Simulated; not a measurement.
## MgPtBr₄: geometry relaxation (part 1 of 2)

MgPtBr₄ (P1, 6 atoms in the cell), computed with DFT, PBEsol, plane waves, PAW, no spin polarisation.

The structure was built on a prototype by a generator; it need not be a known phase. Figures and captions count atoms from 1; the log counts them from 0 in places.

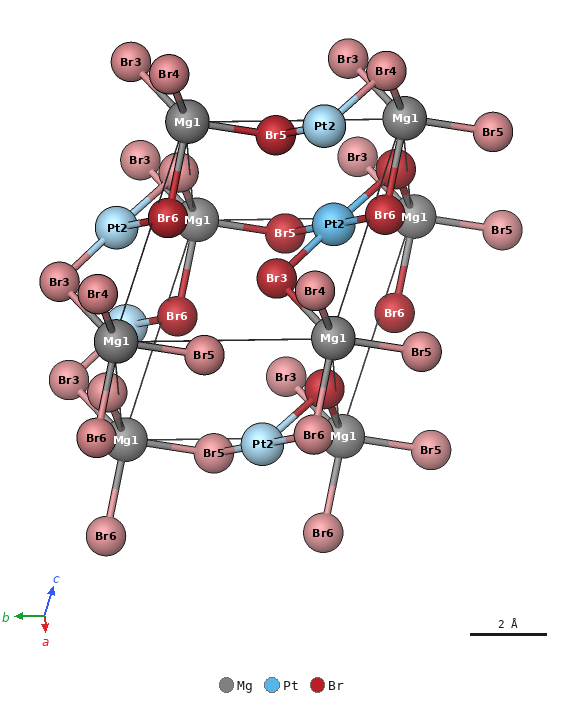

The starting structure (ball-and-stick view of the cell of the calculation, set on other vectors, seen at an oblique angle; neighbours outside the cell are drawn fainter; atoms are numbered from 1 in the order of the input). An atom can appear more than once, as a periodic image. Near neighbours in the periodic cell (some may lie outside the picture): Mg has 4 Br at 2.48 to 2.61 Å; Pt has 4 Br at 2.38 to 2.49 Å; Br has 1 Mg at 2.48 to 2.61 Å and 1 Pt at 2.38 to 2.49 Å.

**Input file**
```yaml
crystal:
  lattice:
    - [-3.5036193296, 3.4812717442, 3.5065518705]
    - [3.5374253668, -3.4961404093, 3.5552497136]
    - [3.506240488, 3.4987615677, -3.5214276044]
  atoms:
    - { symbol: Mg, position: [-0.0105206378, 0.0034545346, -0.0097586918] }
    - { symbol: Pt, position: [0.7565769472, 0.2486994758, 0.5038128438] }
    - { symbol: Br, position: [-0.0720850574, 0.5507807171, 0.9635782459] }
    - { symbol: Br, position: [0.57773928, -0.0553285513, 0.0196386935] }
    - { symbol: Br, position: [1.050899634, 1.0778489546, 0.633047572] }
    - { symbol: Br, position: [0.4508587706, 0.4248534566, 0.3646535328] }
kpoints:
  mp_grid: { grid: [4, 4, 4] }
hamiltonian:
  xc: pbesol
scf:
  occupations: { method: fermi_dirac, width: 0.05 }
relax:
  f_tol: 0.01
  cell: {}
  max_steps: 120
```

Hardware: 2 threads of Arm Neoverse V2, 24 GiB of memory available, shared host.

Command:
```bash
dft run input.yaml --threads 2 --pin off --max-ram 2211MiB --backend cpu --events-out ev --progress --plain --runs-dir out
```

**Log**
```
Engine: dft, aarch64-unknown-linux-gnu
Pseudopotentials: kind: paw
Pseudopotential: Mg, paw, valence charge 10, recommended cutoff 420 eV (normal), Mg.paw
Pseudopotential: Pt, paw, valence charge 18, recommended cutoff 420 eV (normal), Pt.paw
Pseudopotential: Br, paw, valence charge 7, recommended cutoff 420 eV (normal), Br.paw
Functional definition: PBEsol
  exchange = pbesol_x
  correlation = pbesol_c
Crystal: 6 atoms, lattice volume = 173.592 Å³
Basis set: ecut = 420 eV, 3415 PW (Γ), exchange–correlation on 90×90×90 points (8 copies of the dense FFT grid, shifted against one another)
Bands: 34, of which v1, the nominal top of the filled ones, is band 28 counted from 1 (27 counted from 0)
Symmetry: 1 space group operations
Space group: P1 (ITA 1), of the structure as read, at distance tolerance 5.6e-5 Å
k-points: 36 of 64 (time reversal used)
Non-local potential: Mg, projectors of the file, l = 0: 3, l = 1: 2, l = 2: 1
Non-local potential: Pt, projectors of the file, l = 0: 3, l = 1: 2, l = 2: 2, l = 3: 1
Non-local potential: Br, projectors of the file, l = 0: 2, l = 1: 2, l = 2: 2
PAW form: soft (Blöchl's): semilocal exchange-correlation on the pseudo side does not see the compensation charge
PAW frozen core: Mg, regenerated for the run's functional, and the local potential with it (the file was generated under x = pbe(κ = 0.804, μ = 0.2195149727645171), c = pbe(β = 0.06672455060314922))
PAW frozen core: Pt, regenerated for the run's functional, and the local potential with it (the file was generated under x = pbe(κ = 0.804, μ = 0.2195149727645171), c = pbe(β = 0.06672455060314922))
PAW frozen core: Br, regenerated for the run's functional, and the local potential with it (the file was generated under x = pbe(κ = 0.804, μ = 0.2195149727645171), c = pbe(β = 0.06672455060314922))
PAW one-centre angular grid: Mg, 110 points (default); XC on 64 Gauss nodes
PAW one-centre angular grid: Pt, 590 points (default); XC on 64 Gauss nodes
PAW one-centre angular grid: Br, 110 points (default); XC on 64 Gauss nodes
Initial density: superposition of atomic densities (neutral atoms: chi_scale 0, normalization atom), corrected by the library's trained network
Initial wavefunctions: pseudopotential atomic-orbital guess
Functional: x = pbesol(κ = 0.804, μ = 0.12345679012345678), c = pbesol(β = 0.046)
SCF iter   1: F=—  HF=-25246.083757 eV  |F-HF|=—  |Δ(HF+E_count)|=         —  Δρ=2.65e-3  dr2=9.29e-3  ethr=1.77e-3  ⟨swp⟩=7.4  Hψ=5809  notcnv=0  defer=11
preconditioner: auto → Resta (q_TF=auto, 2.259 Å⁻¹)  ε∞=4.3  [insulator: Δε(μ)=1.818 eV  Ē_g=9.774 eV  σ=0.050 eV  W_gap=1.00  n_scr=42 (ndim 8)  ℏωp=17.8 eV  f_vac=0.088  D(μ)=0.00/eV (n_scr^D=0)  ε∞_Penn≈4.3]
SCF iter   2: F=—  HF=-25246.087758 eV  |F-HF|=—  |Δ(HF+E_count)|=   4.00e-3  Δρ=1.50e-3  dr2=3.18e-3  ethr=1.66e-5  ⟨swp⟩=3.1  Hψ=3164  notcnv=0  defer=31
SCF iter   3: F=—  HF=-25246.087663 eV  |F-HF|=—  |Δ(HF+E_count)|=   9.46e-5  Δρ=3.69e-4  dr2=2.06e-4  ethr=5.67e-6  ⟨swp⟩=2.0  Hψ=1871  notcnv=0  defer=31
SCF iter   4: F=—  HF=-25246.087662 eV  |F-HF|=—  |Δ(HF+E_count)|=   1.02e-6  Δρ=1.56e-4  dr2=4.76e-5  ethr=3.68e-7  ⟨swp⟩=2.0  Hψ=2122  notcnv=0  defer=31
SCF iter   5: F=—  HF=-25246.087770 eV  |F-HF|=—  |Δ(HF+E_count)|=   1.07e-4  Δρ=7.82e-5  dr2=1.47e-5  ethr=8.49e-8  ⟨swp⟩=2.0  Hψ=1761  notcnv=0  defer=31
SCF iter   6: F=—  HF=-25246.087772 eV  |F-HF|=—  |Δ(HF+E_count)|=   2.77e-6  Δρ=3.11e-5  dr2=1.97e-6  ethr=2.63e-8  ⟨swp⟩=2.9  Hψ=1761  notcnv=0  defer=31
SCF iter   7: F=—  HF=-25246.087773 eV  |F-HF|=—  |Δ(HF+E_count)|=   9.10e-7  Δρ=8.52e-6  dr2=1.89e-7  ethr=3.51e-9  ⟨swp⟩=2.0  Hψ=2081  notcnv=0  defer=31
SCF iter   8: F=-25246.087773 eV  HF=-25246.087773 eV  |F-HF|=3.60e-9  |Δ(HF+E_count)|=   1.43e-7  Δρ=1.42e-6  dr2=6.92e-9  ethr=1.79e-10  ⟨swp⟩=5.0  Hψ=4663  notcnv=0
SCF 1 converged in 8 iterations: F = -25246.087773 eV  dr2 = 6.92e-9
  greatest PAW one-centre occupation: 1.000 electrons in one spin orbital (limit 2), on the Mg atom at site 0 (counted from 0), in its partial waves of l = 0
relax step   1: F+E_penalty+E_count = -25246.08777346 eV  Δ(F+E_penalty+E_count) = +0.000e0 eV  max|allowed force component| = 1.209e0 eV/Å  Δτ_max = 0.0000 Å  P = +0.422 GPa  Ω = 173.592 Å³  (8 SCF iters, dr2 threshold 1.00e-7 eV, accepted)
Crystal: 6 atoms, lattice volume = 171.853 Å³
Basis set: ecut = 420 eV, 3369 PW (Γ), exchange–correlation on 90×90×90 points (8 copies of the dense FFT grid, shifted against one another)
Initial density: handed on by an earlier stage of this run
Initial wavefunctions: those handed on with the density
iter 1 solved again at ethr=6.93e-5 eV; its pass at ethr=3.10e-3 eV (dr2=3.88e-2 eV) is discarded
SCF iter   1: F=—  HF=-25246.175176 eV  |F-HF|=—  |Δ(HF+E_count)|=         —  Δρ=8.07e-3  dr2=3.86e-2  ethr=6.93e-5  ⟨swp⟩=2.0  Hψ=6354  notcnv=0
preconditioner: auto → Resta (q_TF=auto, 2.263 Å⁻¹)  ε∞=4.3  [insulator: Δε(μ)=1.800 eV  Ē_g=9.791 eV  σ=0.050 eV  W_gap=1.00  n_scr=42 (ndim 8)  ℏωp=17.9 eV  f_vac=0.077  D(μ)=0.00/eV (n_scr^D=0)  ε∞_Penn≈4.3]
SCF iter   2: F=—  HF=-25246.166157 eV  |F-HF|=—  |Δ(HF+E_count)|=   9.02e-3  Δρ=3.94e-3  dr2=8.41e-3  ethr=6.89e-5  ⟨swp⟩=2.9  Hψ=2188  notcnv=0
SCF iter   3: F=—  HF=-25246.164332 eV  |F-HF|=—  |Δ(HF+E_count)|=   1.83e-3  Δρ=4.34e-4  dr2=2.36e-4  ethr=1.50e-5  ⟨swp⟩=2.0  Hψ=2136  notcnv=0
SCF iter   4: F=—  HF=-25246.164443 eV  |F-HF|=—  |Δ(HF+E_count)|=   1.11e-4  Δρ=1.26e-4  dr2=4.10e-5  ethr=4.21e-7  ⟨swp⟩=2.9  Hψ=2104  notcnv=0
SCF iter   5: F=—  HF=-25246.164446 eV  |F-HF|=—  |Δ(HF+E_count)|=   2.58e-6  Δρ=7.34e-5  dr2=1.42e-5  ethr=7.32e-8  ⟨swp⟩=2.0  Hψ=2152  notcnv=0
SCF iter   6: F=—  HF=-25246.164447 eV  |F-HF|=—  |Δ(HF+E_count)|=   1.11e-6  Δρ=2.98e-5  dr2=2.37e-6  ethr=2.54e-8  ⟨swp⟩=2.0  Hψ=1368  notcnv=0
SCF iter   7: F=-25246.164448 eV  HF=-25246.164448 eV  |F-HF|=8.97e-8  |Δ(HF+E_count)|=   6.59e-7  Δρ=7.56e-6  dr2=1.74e-7  ethr=1.07e-9  ⟨swp⟩=5.0  Hψ=4614  notcnv=0
SCF 2 converged in 7 iterations: F = -25246.164448 eV  dr2 = 1.74e-7
relax step   2: F+E_penalty+E_count = -25246.16444789 eV  Δ(F+E_penalty+E_count) = -7.667e-2 eV  max|allowed force component| = 1.612e-1 eV/Å  Δτ_max = 0.0912 Å  P = +0.218 GPa  Ω = 171.853 Å³  energy of the carried Pulay correction = +2.310e-4 eV  (7 SCF iters, dr2 threshold 6.00e-7 eV, accepted)
Crystal: 6 atoms, lattice volume = 172.071 Å³
Basis set: ecut = 420 eV, 3367 PW (Γ), exchange–correlation on 90×90×90 points (8 copies of the dense FFT grid, shifted against one another)
iter 1 solved again at ethr=6.89e-6 eV; its pass at ethr=3.10e-3 eV (dr2=3.86e-3 eV) is discarded
SCF iter   1: F=—  HF=-25246.171815 eV  |F-HF|=—  |Δ(HF+E_count)|=         —  Δρ=2.00e-3  dr2=3.92e-3  ethr=6.89e-6  ⟨swp⟩=2.4  Hψ=7140  notcnv=0
preconditioner: auto → Resta (q_TF=auto, 2.263 Å⁻¹)  ε∞=4.4  [insulator: Δε(μ)=1.775 eV  Ē_g=9.760 eV  σ=0.050 eV  W_gap=1.00  n_scr=42 (ndim 8)  ℏωp=17.9 eV  f_vac=0.077  D(μ)=0.00/eV (n_scr^D=0)  ε∞_Penn≈4.4]
SCF iter   2: F=—  HF=-25246.171004 eV  |F-HF|=—  |Δ(HF+E_count)|=   8.11e-4  Δρ=1.04e-3  dr2=1.02e-3  ethr=6.89e-6  ⟨swp⟩=1.7  Hψ=1732  notcnv=0
SCF iter   3: F=—  HF=-25246.170827 eV  |F-HF|=—  |Δ(HF+E_count)|=   1.77e-4  Δρ=1.57e-4  dr2=5.51e-5  ethr=1.82e-6  ⟨swp⟩=2.2  Hψ=1995  notcnv=0
SCF iter   4: F=—  HF=-25246.170927 eV  |F-HF|=—  |Δ(HF+E_count)|=   1.00e-4  Δρ=6.97e-5  dr2=1.13e-5  ethr=9.85e-8  ⟨swp⟩=2.0  Hψ=2160  notcnv=0
SCF iter   5: F=—  HF=-25246.170928 eV  |F-HF|=—  |Δ(HF+E_count)|=   4.72e-7  Δρ=2.53e-5  dr2=1.53e-6  ethr=2.02e-8  ⟨swp⟩=2.0  Hψ=1368  notcnv=0
SCF iter   6: F=-25246.170928 eV  HF=-25246.170928 eV  |F-HF|=2.80e-8  |Δ(HF+E_count)|=   4.65e-7  Δρ=6.22e-6  dr2=9.69e-8  ethr=1.07e-9  ⟨swp⟩=5.0  Hψ=4474  notcnv=0
SCF 3 converged in 6 iterations: F = -25246.170928 eV  dr2 = 9.69e-8
relax step   3: F+E_penalty+E_count = -25246.17092807 eV  Δ(F+E_penalty+E_count) = -6.480e-3 eV  max|allowed force component| = 8.392e-2 eV/Å  Δτ_max = 0.0334 Å  P = -0.056 GPa  Ω = 172.071 Å³  energy of the carried Pulay correction = +2.020e-4 eV  (6 SCF iters, dr2 threshold 6.00e-7 eV, accepted)
Crystal: 6 atoms, lattice volume = 171.926 Å³
iter 1 solved again at ethr=9.25e-6 eV; its pass at ethr=3.10e-3 eV (dr2=5.18e-3 eV) is discarded
SCF iter   1: F=—  HF=-25246.174514 eV  |F-HF|=—  |Δ(HF+E_count)|=         —  Δρ=2.40e-3  dr2=5.42e-3  ethr=9.25e-6  ⟨swp⟩=2.9  Hψ=6319  notcnv=0
preconditioner: auto → Resta (q_TF=auto, 2.263 Å⁻¹)  ε∞=4.4  [insulator: Δε(μ)=1.793 eV  Ē_g=9.766 eV  σ=0.050 eV  W_gap=1.00  n_scr=42 (ndim 8)  ℏωp=17.9 eV  f_vac=0.077  D(μ)=0.00/eV (n_scr^D=0)  ε∞_Penn≈4.4]
SCF iter   2: F=—  HF=-25246.173444 eV  |F-HF|=—  |Δ(HF+E_count)|=   1.07e-3  Δρ=1.23e-3  dr2=1.32e-3  ethr=9.25e-6  ⟨swp⟩=2.6  Hψ=1988  notcnv=0
SCF iter   3: F=—  HF=-25246.173237 eV  |F-HF|=—  |Δ(HF+E_count)|=   2.08e-4  Δρ=1.43e-4  dr2=3.97e-5  ethr=2.36e-6  ⟨swp⟩=2.3  Hψ=2018  notcnv=0
SCF iter   4: F=—  HF=-25246.173317 eV  |F-HF|=—  |Δ(HF+E_count)|=   8.05e-5  Δρ=6.97e-5  dr2=1.11e-5  ethr=7.08e-8  ⟨swp⟩=2.0  Hψ=2160  notcnv=0
SCF iter   5: F=—  HF=-25246.173317 eV  |F-HF|=—  |Δ(HF+E_count)|=   4.77e-7  Δρ=2.00e-5  dr2=8.44e-7  ethr=1.99e-8  ⟨swp⟩=2.0  Hψ=1368  notcnv=0
SCF iter   6: F=-25246.173317 eV  HF=-25246.173317 eV  |F-HF|=2.72e-8  |Δ(HF+E_count)|=   3.27e-7  Δρ=4.86e-6  dr2=5.85e-8  ethr=7.86e-10  ⟨swp⟩=5.0  Hψ=4540  notcnv=0
SCF 4 converged in 6 iterations: F = -25246.173317 eV  dr2 = 5.85e-8
relax step   4: F+E_penalty+E_count = -25246.17331705 eV  Δ(F+E_penalty+E_count) = -2.389e-3 eV  max|allowed force component| = 1.035e-2 eV/Å  Δτ_max = 0.0316 Å  P = +0.020 GPa  Ω = 171.926 Å³  energy of the carried Pulay correction = +2.213e-4 eV  (6 SCF iters, dr2 threshold 4.40e-7 eV, accepted)
Crystal: 6 atoms, lattice volume = 171.531 Å³
iter 1 solved again at ethr=2.76e-7 eV; its pass at ethr=3.10e-3 eV (dr2=1.54e-4 eV) is discarded
SCF iter   1: F=—  HF=-25246.173320 eV  |F-HF|=—  |Δ(HF+E_count)|=         —  Δρ=3.93e-4  dr2=1.34e-4  ethr=2.76e-7  ⟨swp⟩=3.0  Hψ=6744  notcnv=0
preconditioner: auto → Resta (q_TF=auto, 2.264 Å⁻¹)  ε∞=4.4  [insulator: Δε(μ)=1.784 eV  Ē_g=9.767 eV  σ=0.050 eV  W_gap=1.00  n_scr=42 (ndim 8)  ℏωp=17.9 eV  f_vac=0.075  D(μ)=0.00/eV (n_scr^D=0)  ε∞_Penn≈4.4]
SCF iter   2: F=—  HF=-25246.173299 eV  |F-HF|=—  |Δ(HF+E_count)|=   2.06e-5  Δρ=1.98e-4  dr2=3.37e-5  ethr=2.39e-7  ⟨swp⟩=2.1  Hψ=1803  notcnv=0
SCF iter   3: F=—  HF=-25246.173292 eV  |F-HF|=—  |Δ(HF+E_count)|=   7.23e-6  Δρ=6.34e-5  dr2=8.52e-6  ethr=6.03e-8  ⟨swp⟩=2.4  Hψ=1921  notcnv=0
SCF iter   4: F=—  HF=-25246.173392 eV  |F-HF|=—  |Δ(HF+E_count)|=   1.01e-4  Δρ=1.43e-5  dr2=4.85e-7  ethr=1.52e-8  ⟨swp⟩=2.4  Hψ=1904  notcnv=0
SCF iter   5: F=—  HF=-25246.173393 eV  |F-HF|=—  |Δ(HF+E_count)|=   1.65e-7  Δρ=3.39e-6  dr2=3.48e-8  ethr=8.66e-10  ⟨swp⟩=2.2  Hψ=1782  notcnv=0
SCF iter   6: F=-25246.173393 eV  HF=-25246.173393 eV  |F-HF|=4.93e-9  |Δ(HF+E_count)|=   3.72e-8  Δρ=8.63e-7  dr2=2.31e-9  ethr=2.09e-11  ⟨swp⟩=5.0  Hψ=4874  notcnv=0
SCF 5 converged in 6 iterations: F = -25246.173393 eV  dr2 = 2.31e-9
relax step   5: F+E_penalty+E_count = -25246.17339259 eV  Δ(F+E_penalty+E_count) = -7.555e-5 eV  max|allowed force component| = 4.754e-3 eV/Å  Δτ_max = 0.0055 Å  P = +0.019 GPa  Ω = 171.531 Å³  energy of the carried Pulay correction = +2.740e-4 eV  (6 SCF iters, dr2 threshold 1.17e-8 eV, accepted)
Crystal: 6 atoms, lattice volume = 171.849 Å³
iter 1 solved again at ethr=1.48e-7 eV; its pass at ethr=3.10e-3 eV (dr2=8.27e-5 eV) is discarded
```

Run time: the PBEsol relaxation behind this (6 atoms in its input) needed 54 s on 2 threads of Arm Neoverse V2. The machine was shared with other jobs. The program was a development build.
